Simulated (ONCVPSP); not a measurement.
Fr: pseudopotential generation

System: francium (Fr, Z = 87), core [Xe] 4f14 5d10 6s2, reference valence 6p6 7s1, valence charge 7.
Method: ONCV potential, PBEsol, scalar-relativistic, made with ONCVPSP 4.0.1.

### Input
```
# ATOM AND REFERENCE CONFIGURATION
# atsym  z   nc   nv     iexc    psfile
  Fr 87.00   14    2  -116133      upf
#
#   n    l    f
    1    0    2.00
    2    0    2.00
    2    1    6.00
    3    0    2.00
    3    1    6.00
    3    2   10.00
    4    0    2.00
    4    1    6.00
    4    2   10.00
    4    3   14.00
    5    0    2.00
    5    1    6.00
    5    2   10.00
    6    0    2.00
    6    1    6.00
    7    0    1.00
#
# PSEUDOPOTENTIAL AND OPTIMIZATION
# lmax
    2
#
#   l,   rc,      ep,       ncon, nbas, qcut
    0    4.00    0.00    4    8    1.40
    1    2.10    0.00    4    7    3.60
    2    4.30    0.12    4    7    2.40
#
# LOCAL POTENTIAL
# lloc, lpopt,  rc(5),   dvloc0
    4    5    2.05   -1.00
#
# VANDERBILT-KLEINMAN-BYLANDER PROJECTORs
# l, nproj, debl
    0    1    0.40
    1    2    2.50
    2    2    3.10
#
# MODEL CORE CHARGE
# icmod, fcfact, rcfact
    3    4.00    1.00
#
# LOG DERIVATIVE ANALYSIS
# epsh1, epsh2, depsh
   -2.00    5.00    0.02
#
# OUTPUT GRID
# rlmax, drl
    6.00    0.01
#
# TEST CONFIGURATIONS
# ncnf
    4
# nvcnf
#   n    l    f
    2
    6    1    6.00
    7    0    0.00
#
    2
    6    1    6.00
    7    0    0.50
#
    3
    6    1    6.00
    7    0    0.00
    7    1    1.00
#
    2
    6    1    5.00
    7    0    1.00
#
```

Command:
```bash
oncvpsp.x < Fr.dat > Fr.out
```

### Log (extracts)
```
ONCVPSP  (Optimized Norm-Conservinng Vanderbilt PSeudopotential)
scalar-relativistic version 4.0.1

#   n    l    f        energy (Ha)
    1    0    2.00    -3.7258929E+03
    2    0    2.00    -6.8161316E+02
    2    1    6.00    -5.7597133E+02
    3    0    2.00    -1.6812709E+02
    3    1    6.00    -1.3837012E+02
    3    2   10.00    -1.1037925E+02
    4    0    2.00    -4.0662511E+01
    4    1    6.00    -3.0927027E+01
    4    2   10.00    -2.0402502E+01
    4    3   14.00    -8.9750435E+00
    5    0    2.00    -8.1506278E+00
    5    1    6.00    -5.2736654E+00
    5    2   10.00    -2.1173089E+00
    6    0    2.00    -1.0485650E+00
    6    1    6.00    -4.4997080E-01
    7    0    1.00    -7.9745428E-02

Reference configufation results
  iterations    26
  all-electron total energy (Ha)   -2.42524199D+04

Begin loop to  construct optimized pseudo wave functions
and semi-local pseudopoentials for all angular momenta

Calculating optimized projector #   1

 for l=   0

    Fraction of norm inside rc  0.229285
    Optimizing pswf for qcut=   1.40 a_B^-1,  ecut=   0.98 Ha
    Residual kinetic energy error=  7.69D-04 Ha

    Energy error per electron        Cutoff
         Ha          eV             Ha
         0.01000     0.27211        0.33
         0.00100     0.02721        0.91
         0.00010     0.00272        2.91
         0.00001     0.00027        8.38

   Wellstate for l =  1  n =  8
     eigenvalue =   2.0500
     asymptotic potential =   2.5500
     half-point radius =  4.0350

Calculating optimized projector #   1

 for l=   1

    Fraction of norm inside rc  0.470561
    Optimizing pswf for qcut=   3.59 a_B^-1,  ecut=   6.45 Ha
    Residual kinetic energy error=  5.22D-03 Ha

    Energy error per electron        Cutoff
         Ha          eV             Ha
         0.01000     0.27211        5.20
         0.00100     0.02721       17.69
         0.00010     0.00272       31.05
         0.00001     0.00027       35.94

Calculating optimized projector #   2

 for l=   1

    Fraction of norm inside rc  0.109151
    Optimizing pswf for qcut=   3.59 a_B^-1,  ecut=   6.45 Ha
    Residual kinetic energy error=  2.49D-02 Ha

    Energy error per electron        Cutoff
         Ha          eV             Ha
         0.01000     0.27211        7.54
         0.00100     0.02721       16.99
         0.00010     0.00272       31.48
         0.00001     0.00027       37.82

WARNING wellstate: moderately localized bound state found for n= 6 l=  2
WARNING scattering state with energy  0.05000000
WARNING will be used for the first projector

   Wellstate for l =  2  n =  7
     eigenvalue =   0.0500
     asymptotic potential =   0.5500
     half-point radius = 29.4231

   Wellstate for l =  2  n = 11
     eigenvalue =   3.1500
     asymptotic potential =   3.6500
     half-point radius =  7.2627

Calculating optimized projector #   1

 for l=   2

    Fraction of norm inside rc  0.174038
    Optimizing pswf for qcut=   2.40 a_B^-1,  ecut=   2.87 Ha
    Residual kinetic energy error=  6.50D-05 Ha

    Energy error per electron        Cutoff
         Ha          eV             Ha
         0.01000     0.27211        1.20
         0.00100     0.02721        2.08
         0.00010     0.00272        2.78
         0.00001     0.00027        6.63

Calculating optimized projector #   2

 for l=   2

    Fraction of norm inside rc  0.212506
    Optimizing pswf for qcut=   2.40 a_B^-1,  ecut=   2.87 Ha
    Residual kinetic energy error=  1.28D-01 Ha

    Energy error per electron        Cutoff
         Ha          eV             Ha
         0.01000     0.27211        7.58
         0.00100     0.02721       12.69
         0.00010     0.00272       16.38
         0.00001     0.00027       26.20

Construct Vanderbilt / Kleinmman-Bylander projectors

B matrix Hermiticity error, ll=   1
   1   2   -2.3353E-04

  Orthonormal projector coefficients  5.5652E+00  1.1959E+00

B matrix Hermiticity error, ll=   2
   1   2   -4.9337E-05

  Orthonormal projector coefficients  3.1737E+00  6.4633E-01

Model core correction analysis
  based on d2Exc/dn_idn_j

d2excae - all-electron derivatives

   -1.897151D-02   -3.482568D-03
   -3.477998D-03   -3.272834D-02

d2excps - pseudofunction derivatives with no core correction

   -2.612326D-02   -4.077619D-03
   -4.072612D-03   -3.305027D-02

rms 2nd derivative error    3.604121E-03

rmatch, rhocmatch    1.7426    1.1212

Teter function model core charge with specified parameters

d2excps - pseudofunction derivatives with core correction

   -2.393969D-02   -4.049272D-03
   -4.044267D-03   -3.305021D-02

rms 2nd derivative error    2.521320E-03

Pseudoatom total energy  -10.724229

Diagnostic tests using Vanderbilt-Kleinman-Bylander pseudopotentials
  1 or more projectors used as specified by nproj input data

   l    rcore       rmatch      e in        delta e   norm test  slope test

   0   4.0022977   4.1238161  -0.0797454  -0.0000000   1.0000003   0.9999983

   1   2.1102089   2.1742794  -0.4499708  -0.0000021   1.0000523   1.0000689
   1   2.1102089   2.1742794   2.0500292   0.0000131   1.0003829   1.0003829

   2   4.3001654   4.4307277   0.0500000   0.0000001   0.9999520   0.9999520
run_diag: lschvkbbe ERROR   2   5   2  60  3.15000001E+00  3.25916781E+00
   2   4.3001654   4.4307277   3.1500000   0.1091678   2.1170893   1.0969803

 Testing for bound ghosts
   n   l    E NL Schr. Eq   E Basis Diag.   E Cutoff

       0                       -3.572559     11.61  WARNING - GHOST(-)
   1   0       -0.079745       -0.077851     11.61

   2   1       -0.449973       -0.449023     49.71

   3   2       -0.006965       -0.001618     13.97

 Testing for highly-localized positive-energy ghosts
       l    <radius>/rc     E Basis Diag.   E Cutoff

       0        0.426119       -0.004838     11.61  WARNING - GHOST(+)

       1        0.834337        4.760044     49.71  WARNING - GHOST(+)

       2        0.946719        2.184461     13.97  WARNING - GHOST(+)

Test configuration 0

   n   l     f        eae           eps        diff
   1   0  2.0000-3725.89292583
   2   0  2.0000 -681.61315925
   2   1  6.0000 -575.97132875
   3   0  2.0000 -168.12708931
   3   1  6.0000 -138.37012183
   3   2 10.0000 -110.37925153
   4   0  2.0000  -40.66251118
   4   1  6.0000  -30.92702658
   4   2 10.0000  -20.40250219
   4   3 14.0000   -8.97504346
   5   0  2.0000   -8.15062782
   5   1  6.0000   -5.27366543
   5   2 10.0000   -2.11730889
   6   0  2.0000   -1.04856500
   6   1  6.0000   -0.44997080   -0.44997291   -2.10D-06
   7   0  1.0000   -0.07974543   -0.07974545   -2.48D-08

    Total energies and differences
      AE_ref= -2.42524199D+04  AE_tst= -2.42524199D+04  dif=  0.00D+00
      PS_ref= -1.07242291D+01  PS_tst= -1.07242291D+01  dif= -3.55D-15
      PSP excitation error=  3.55D-15

Test configuration 1

psatom: WARNING lschvkbb convergence error n,l,iter=   1   0  12
ea(ii),et,emin,emax -1.002529E-01 -1.031681E-01 -1.031681E-01 -1.031681E-01
run_config: WARNING for fully non-local PS atom, stg. 1
 WARNING no output for configuration 2

Test configuration 2

psatom: WARNING lschvkbb convergence error n,l,iter=   1   0  21
ea(ii),et,emin,emax -1.012581E-01 -1.026134E-01 -1.026134E-01 -1.026134E-01
run_config: WARNING for fully non-local PS atom, stg. 1
 WARNING no output for configuration 3

Test configuration 3

psatom: WARNING lschvkbb convergence error n,l,iter=   1   0  12
ea(ii),et,emin,emax -1.002529E-01 -1.031681E-01 -1.031681E-01 -1.031681E-01
run_config: WARNING for fully non-local PS atom, stg. 1
 WARNING no output for configuration 4

Test configuration 4

psatom: WARNING lschvkbb convergence error n,l,iter=   1   0   6
ea(ii),et,emin,emax -8.761869E-02 -9.233696E-02 -9.233696E-02 -9.233696E-02
run_config: WARNING for fully non-local PS atom, stg. 1
 WARNING no output for configuration 5
```

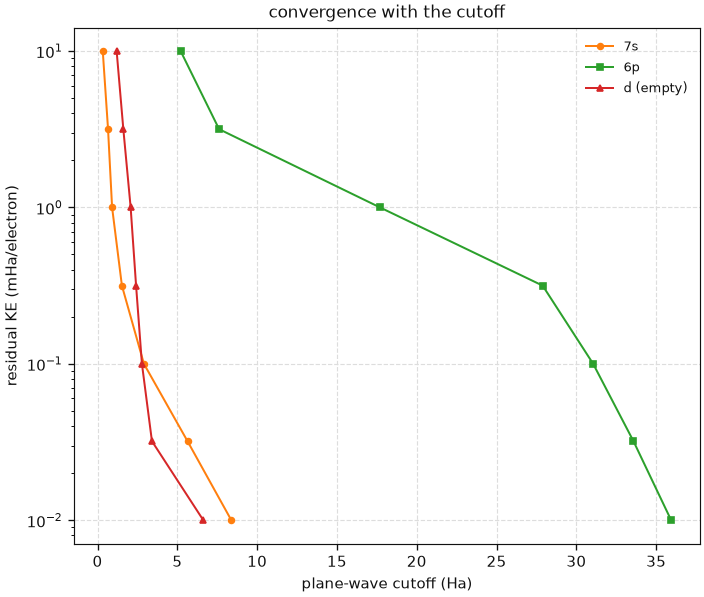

*Residual kinetic energy of the pseudo-waves (the first of each channel, and further valence shells) beyond the plane-wave cutoff, as the generator prints it.*

- Hardest wave at 1 mHa per electron: 6p, with rc = 2.10 bohr and qcut = 3.6 1/bohr. The optimisation minimises, but can't always remove, the kinetic energy above qcut²/2 = 6.5 Ha, and a larger rc would as a rule soften the wave at some cost in transferability.
- Cutoffs for the occupied states: 18 Ha for 1 mHa and 31 Ha for 0.1 mHa per electron. The first is set by 6p.
- Cutoffs for 1 mHa per electron: 6p: 18 Ha; d (empty): 2.1 Ha; 7s: 0.9 Ha. The potential isn't sound: its ghost test gives GHOST(-) flagged for s at -97.2 eV; GHOST(+) flagged for s at -0.13 eV, p at 129.5 eV, d at 59.4 eV.

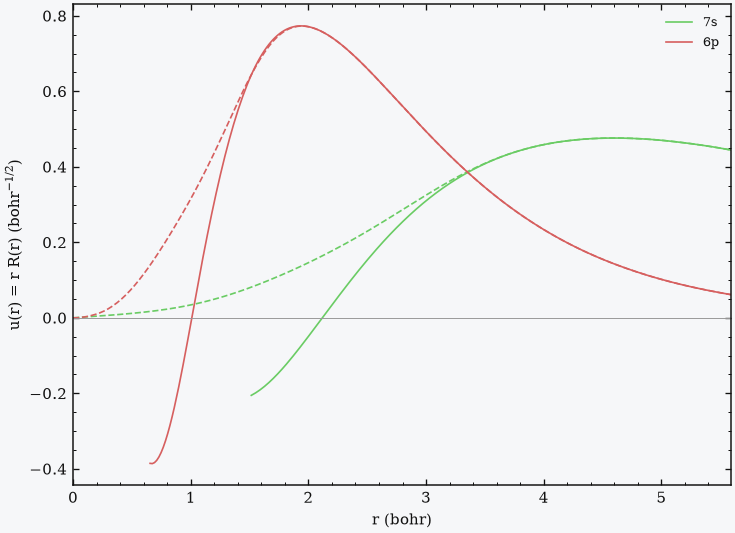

*Pseudo-waves (dashed) against the all-electron radial functions (solid). The innermost oscillations of some all-electron curves aren't drawn. Reference configuration 6p6 7s1.*

- Matching radii: 7s at 4.00 bohr; 6p at 2.10 bohr. The curves merge smoothly, so the plot gives these only roughly.
- Nodes of the pseudo-waves: 7s has no node; 6p has no node.

### Key numbers

- outcome: generated, with a ghost state
- cutoffs needed: 18 Ha and 31 Ha (the cutoffs at which the residual kinetic energy of the hardest occupied pseudo-wave falls to 1 and 0.1 mHa per electron)
- ghost test: GHOST(-) flagged for s at -97.2 eV; GHOST(+) flagged for s at -0.13 eV, p at 129.5 eV, d at 59.4 eV
- configuration tests: 4 of 4 tests not solved
- rms error of d²Exc/dni dnj: 3.60 mHa without and 2.52 mHa with the model core
- range over which the phases arctan(r R′/R) at the test radius agree within 0.05 rad (a looser test near the poles than one of phase shifts): s: not judged, since its reference level lies on a steep step; p: up to about 3.4 Ha; d: between about -0.0 and 0.3 Ha; f: not judged, local potential alone
- hardware: 1 CPU thread, shared host
- wall time: 4.2 s

### Remarks

The potential has a bound ghost state, so it can't be used as it stands. Warnings of the program, in the generation or the tests: wellstate: moderately localized bound state found for n= 6 l= 2.
